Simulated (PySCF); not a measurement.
# Run report: Ag²⁺, atomic calculation

System: Ag²⁺, configuration 1s2 2s2 2p6 3s2 3p6 3d10 4s2 4p6 4d8 5p1, multiplicity 4.
Method: unrestricted LDA, x2c-QZVPPall, spin-free X2C-1e, Gaussian nucleus (PySCF).

## The input
```python
from pyscf import gto, scf, dft, mp, cc
import basis_set_exchange as bse
mol = gto.M(atom="Ag 0 0 0", charge=2, spin=3, symmetry="D2h",
            basis=gto.basis.parse(bse.get_basis("x2c-QZVPPall", elements=["Ag"], fmt="nwchem")),
            nucmod="G")
mf = dft.UKS(mol, xc="LDA,VWN").sfx2c1e()
mf.irrep_nelec = {'Ag': (8, 6), 'B1g': (2, 2), 'B2g': (2, 2), 'B3g': (2, 2), 'B1u': (3, 3), 'B2u': (4, 3), 'B3u': (3, 3)}
mf.kernel()
```

The script is an equivalent of what the driver set up; the driver started from orbitals of its own, so the log can be shorter than this script's would be, and it computed the properties (radii, ⟨L²⟩, response) afterwards. It held the occupations shell by shell, which the script's counts by irreducible representation don't always enforce.

## Output (extracts)
```
damping factor = 0
level_shift factor = 0
DIIS = <class 'pyscf.scf.diis.CDIIS'>
diis_start_cycle = 1
diis_space = 10
diis_damp = 0
SCF conv_tol = 1e-09
SCF conv_tol_grad = None
number electrons alpha = 24  beta = 21
XC functionals = LDA,VWN
    P. A. M. Dirac.,  Math. Proc. Cambridge Philos. Soc. 26, 376 (1930)
    F. Bloch.,  Z. Phys. 57, 545 (1929)
    S. H. Vosko, L. Wilk, and M. Nusair.,  Can. J. Phys. 58, 1200 (1980)
cycle= 1 E= -5308.29623066476  delta_E= -0.0388  |g|= 0.0869  |ddm|= 0.255
cycle= 2 E= -5308.29628314439  delta_E= -5.25e-05  |g|= 0.0501  |ddm|= 0.0357
cycle= 3 E= -5308.2964706401  delta_E= -0.000187  |g|= 0.0136  |ddm|= 0.0214
cycle= 4 E= -5308.29649719298  delta_E= -2.66e-05  |g|= 0.00118  |ddm|= 0.00637
cycle= 5 E= -5308.29649745927  delta_E= -2.66e-07  |g|= 4.54e-05  |ddm|= 0.000574
cycle= 6 E= -5308.29649745974  delta_E= -4.72e-10  |g|= 2.82e-06  |ddm|= 3.14e-05
converged SCF energy = -5308.29649745974  <S^2> = 3.7502079  2S+1 = 4.0001039
```

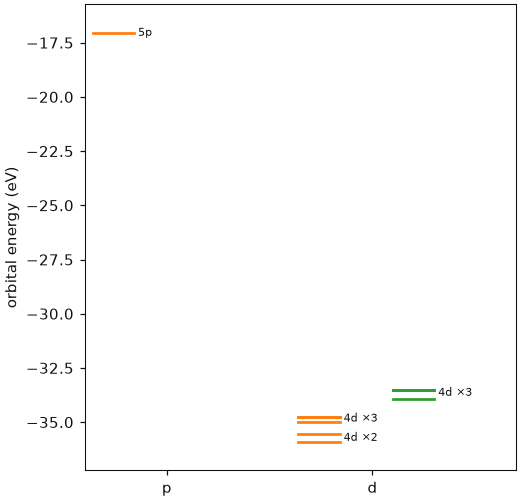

*Orbital energies of the mean field, from the top down to −35.9 eV, by angular momentum, α spin at the left of each column and β at the right; ×n counts the orbitals under one label. Empty levels that the record names by l alone aren't drawn.*

The highest filled orbital is 5p α at −17.0 eV, the lowest empty one d β at −33.6 eV.

## Results in brief

- outcome: converged
- total energy: −5308.2965 hartree
- ⟨S²⟩: 3.750
- ⟨L²⟩: 14.01
- SCF iterations: 6
- hardware: 1 CPU thread, shared host
- CPU time: 1.6 s (integrals apart)

## Remarks

The driver held the occupations shell by shell, and empty s levels lie below the filled 5p. This is not the ground configuration of the species. ⟨L²⟩ departs from that of the intended term, so the determinant mixes terms.
